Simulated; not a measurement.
**Ga2BSb3: one candidate of a structure search**

Where does this trial cell of Ga2BSb3 go when cell and atoms are let free?

Method: DFT PBE, scalar-relativistic, plane waves, PAW.

**1. Starting point**

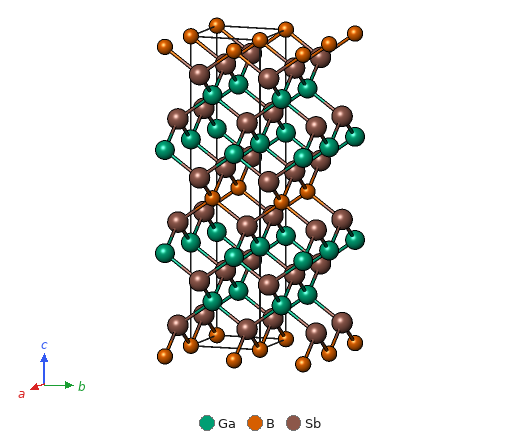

The starting structure, seen slightly off an axis (gallium teal, boron orange, antimony brown). 2×2×1 cells are drawn. Atoms on the faces are drawn again on the opposite ones. The cell drawn here is the conventional one.

As a file:

```cif
data_structure
_symmetry_space_group_name_H-M 'I-4m2'
_symmetry_Int_Tables_number 119
_cell_length_a 3.9935
_cell_length_b 3.9935
_cell_length_c 16.9430
_cell_angle_alpha 90.000
_cell_angle_beta 90.000
_cell_angle_gamma 90.000
_cell_volume 270.21
loop_
_atom_site_label
_atom_site_type_symbol
_atom_site_symmetry_multiplicity
_atom_site_Wyckoff_symbol
_atom_site_fract_x
_atom_site_fract_y
_atom_site_fract_z
_atom_site_occupancy
Ga1 Ga 4 e 0.50000 0.50000 0.16667 1
B1 B 2 a 0.00000 0.00000 0.00000 1
Sb1 Sb 2 c 0.00000 0.50000 0.25000 1
Sb2 Sb 4 f 0.50000 0.00000 0.41667 1
```

The start is an ordering of an alloy on its end members' structure types: elements ordered on the sites of the GaSb type, B/Ga on Ga (I-4m2, No. 119).

**2. Probe: one point on a coarse mesh**

input.yaml reads:

```yaml
crystal:
  lattice:
    - [-1.99674726, 1.99674726, 8.47148116]
    - [1.99674726, -1.99674726, 8.47148116]
    - [1.99674726, 1.99674726, -8.47148116]
  atoms:
    - { symbol: Ga, position: [0.66666667, 0.66666667, 0.0] }
    - { symbol: Ga, position: [0.33333333, 0.33333333, 0.0] }
    - { symbol: B, position: [0.0, 0.0, 0.0] }
    - { symbol: Sb, position: [0.75, 0.25, 0.5] }
    - { symbol: Sb, position: [0.41666667, 0.91666667, 0.5] }
    - { symbol: Sb, position: [0.08333333, 0.58333333, 0.5] }
basis:
  ecutwfc: 420
kpoints:
  mp_grid: { grid: [6, 6, 6] }
hamiltonian:
  xc: pbe
scf:
  occupations: { method: gaussian, width: 0.1 }
  lower_state_search: "off"
output:
  forces: true
  stress: true
  eigenvalues: true
```

Command:

```sh
> dft run input.yaml --threads 1 --pin off --max-ram 2560MiB --backend cpu --events-out ev --progress --plain --runs-dir out
```

Log (excerpt; [...] marks lines left out):

```text
Warning: RAYON_NUM_THREADS=1 ignored (pool sized by the plan → 1); use --threads N
[...]
Pseudopotentials: kind: paw
Pseudopotential: Ga, paw, valence charge 13, recommended cutoff 420 eV (normal), Ga.paw
Pseudopotential: B, paw, valence charge 3, recommended cutoff 420 eV (normal), B.paw
Pseudopotential: Sb, paw, valence charge 15, recommended cutoff 420 eV (normal), Sb.paw
Functional definition: PBE
[...]
Crystal: 6 atoms, lattice volume = 135.103 Å³
Basis set: ecut = 420 eV, 2625 PW (Γ), FFT grids on a1+a3, a2+a3, a3, exchange–correlation on 54×54×120 points (8 copies of the dense FFT grid, shifted against one another)
Bands: 45, of which v1, the nominal top of the filled ones, is band 37 counted from 1 (36 counted from 0)
[...]
SCF converged after 8 iterations
Free energy (F): -27173.088397 eV
[...]
E sigma→0 (E₀):  -27173.088394 eV
Entropy (-TS):   -0.000008 eV (-0.001 meV/atom)
Fermi energy:    10.294291 eV
[...]
--- Forces (eV/Å), atoms counted from 1 ---
  atom   1  Ga     0.00000000     0.00000000    -0.19912495
  atom   2  Ga     0.00000000    -0.00000000     0.19912495
  atom   3  B      0.00000000    -0.00000000     0.00000000
  atom   4  Sb    -0.00000000     0.00000000    -0.00000000
  atom   5  Sb    -0.00000000    -0.00000000     3.32849558
  atom   6  Sb    -0.00000000     0.00000000    -3.32849558
[...]
--- Stress (GPa, compression-positive) ---
       12.851652       0.000000       0.000000
        0.000000      12.851652       0.000000
       -0.000000       0.000000      12.182718
  P = ⅓ Tr σ = 12.6287 GPa (126.287 kbar)
--- Band table (eV; the first three rows and the last of 30) ---
[...]
```

Wall time 15 s (1 thread of Arm Neoverse V2, shared host); peak memory 0.41 GiB.

The probe gives pressure 12.6 GPa, largest force 3.33 eV/Å, gap on this mesh 0.43 eV. A guess like this is first relaxed loosely on the coarse mesh.

(Continued in part 2 of 3.)
